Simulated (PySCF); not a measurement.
# Sb: atomic calculation

System: Sb, configuration 1s2 2s2 2p6 3s2 3p6 3d10 4s2 4p6 4d10 5s2 5p2 6s1, multiplicity 4.
Method: unrestricted PBE, aug-cc-pwCVTZ-PP with ECP28, scalar-relativistic core potential (PySCF).

**The input**
```python
from pyscf import gto, scf, dft, mp, cc
mol = gto.M(atom="Sb 0 0 0", charge=0, spin=3, symmetry="D2h",
            basis="aug-cc-pwCVTZ-PP",
            ecp="aug-cc-pwCVTZ-PP")
mf = dft.UKS(mol, xc="PBE")
mf.irrep_nelec = {'Ag': (5, 4), 'B1g': (1, 1), 'B2g': (1, 1), 'B3g': (1, 1), 'B1u': (2, 1), 'B2u': (2, 1), 'B3u': (1, 1)}
mf.kernel()
```

The script is an equivalent of what the driver set up; the driver started from orbitals of its own, so the log can be shorter than this script's would be, and it computed the properties (radii, ⟨L²⟩, response) afterwards. It held the occupations shell by shell, which the script's counts by irreducible representation don't always enforce.

**Log (extracts)**
```
damping factor = 0
level_shift factor = 0
DIIS = <class 'pyscf.scf.diis.CDIIS'>
diis_start_cycle = 1
diis_space = 10
diis_damp = 0
SCF conv_tol = 1e-09
SCF conv_tol_grad = None
number electrons alpha = 13  beta = 10
XC functionals = PBE
    J. P. Perdew, K. Burke, and M. Ernzerhof.,  Phys. Rev. Lett. 77, 3865 (1996)
    J. P. Perdew, K. Burke, and M. Ernzerhof.,  Phys. Rev. Lett. 78, 1396 (1997)
    J. P. Perdew, K. Burke, and M. Ernzerhof.,  Phys. Rev. Lett. 77, 3865 (1996)
    J. P. Perdew, K. Burke, and M. Ernzerhof.,  Phys. Rev. Lett. 78, 1396 (1997)
cycle= 1 E= -240.003351636304  delta_E= -0.0104  |g|= 0.0399  |ddm|= 1.23
cycle= 2 E= -240.003618678573  delta_E= -0.000267  |g|= 0.0302  |ddm|= 0.21
cycle= 3 E= -240.003760779761  delta_E= -0.000142  |g|= 0.00323  |ddm|= 0.0832
cycle= 4 E= -240.003777806569  delta_E= -1.7e-05  |g|= 0.000871  |ddm|= 0.0901
cycle= 5 E= -240.00378420494  delta_E= -6.4e-06  |g|= 0.000255  |ddm|= 0.0644
cycle= 6 E= -240.003784759213  delta_E= -5.54e-07  |g|= 3.81e-05  |ddm|= 0.0235
cycle= 7 E= -240.003784762198  delta_E= -2.99e-09  |g|= 4.36e-06  |ddm|= 0.000931
cycle= 8 E= -240.003784762219  delta_E= -2.09e-11  |g|= 2.64e-07  |ddm|= 8.88e-05
converged SCF energy = -240.003784762219  <S^2> = 3.7516459  2S+1 = 4.0008229
```

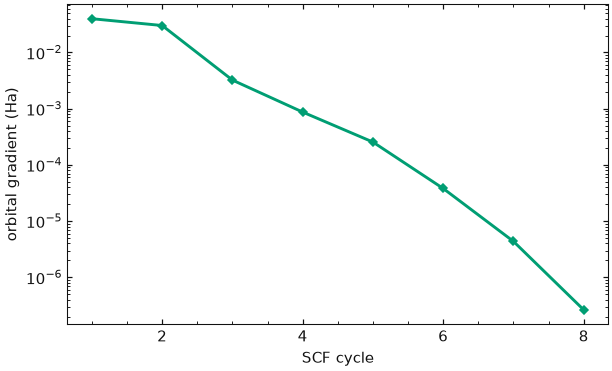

**Figure 1.** Convergence: orbital gradient against the SCF cycle. The residual falls at every step. It goes from 0.040 to 2.6×10⁻⁷ in 8 steps.

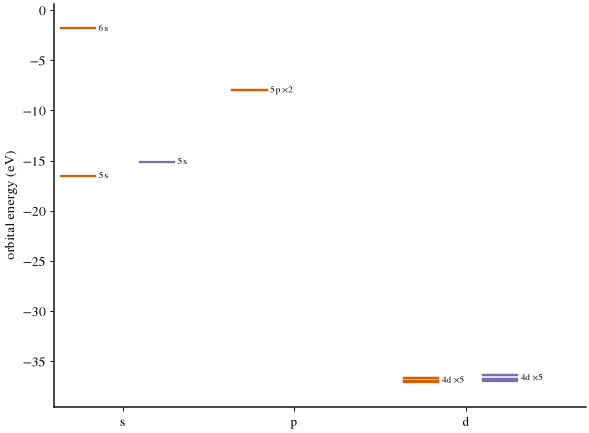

**Figure 2.** Orbital energies of the mean field, from the top down to −37.1 eV, by angular momentum, α spin at the left of each column and β at the right; ×n counts the orbitals under one label. Empty levels that the record names by l alone aren't drawn. The highest filled orbital is 6s α at −1.84 eV, the lowest empty one p α at −7.86 eV.

**Key numbers**

- outcome: converged
- total energy (valence electrons, under a core potential): −240.003785 hartree
- ⟨S²⟩: 3.752
- ⟨L²⟩: 2.12
- SCF iterations: 8
- hardware: 1 CPU thread, shared host
- CPU time: 16 s (integrals apart)

**Remarks**

The driver held the occupations shell by shell, and empty p levels lie below the filled 6s. This is not the ground configuration of the species. Caveats: unstable response matrix: no polarizability.
